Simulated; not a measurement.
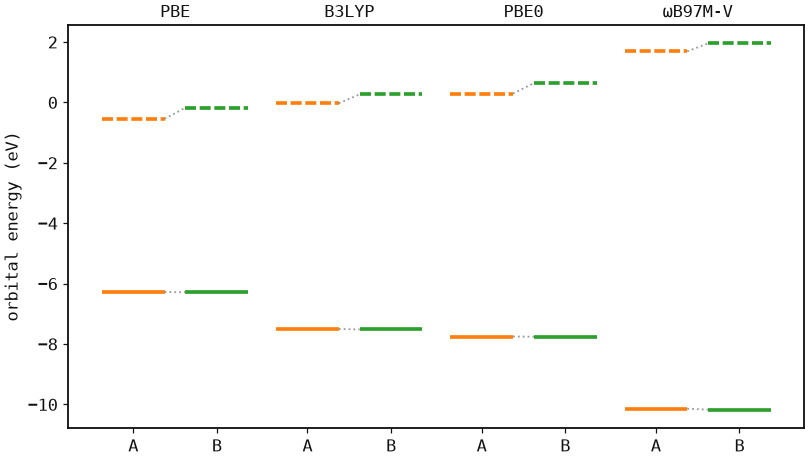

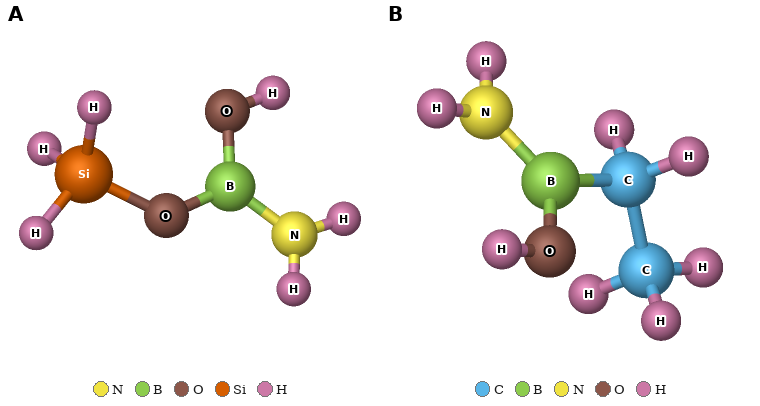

One change: A, BSiNH₆O₂ (SMILES NB(O)O[SiH3]), becomes B, C₂H₈BNO (SMILES CCB(N)O). SiH₃O (bound through O) on B is replaced by C₂H₅. HOMO (solid) and LUMO (dashed) computed in def2-TZVPP at PBE0-D4/def2-TZVP geometries, both minima by their frequencies, gas phase. Empty levels above zero depend strongly on the basis.

What does the change do to HOMO and LUMO?

Answer. PBE: the HOMO hardly moves, the LUMO rises by 0.37 eV, and the separation goes from 5.74 to 6.11 eV. B3LYP: the HOMO hardly moves, the LUMO rises by 0.30 eV, and the separation goes from 7.47 to 7.79 eV. PBE0: the HOMO hardly moves, the LUMO rises by 0.35 eV, and the separation goes from 8.04 to 8.40 eV. ωB97M-V: the HOMO falls by 0.03 eV, the LUMO rises by 0.26 eV, and the separation goes from 11.83 to 12.13 eV.

Do the functionals agree on the effect?

Answer. They agree on the direction for both levels; the HOMO shift lies between −0.03 and 0.00 eV and the LUMO shift between 0.26 and 0.37 eV, while the separations themselves differ by up to 6.1 eV between functionals.

Note: one conformer of each flexible molecule.
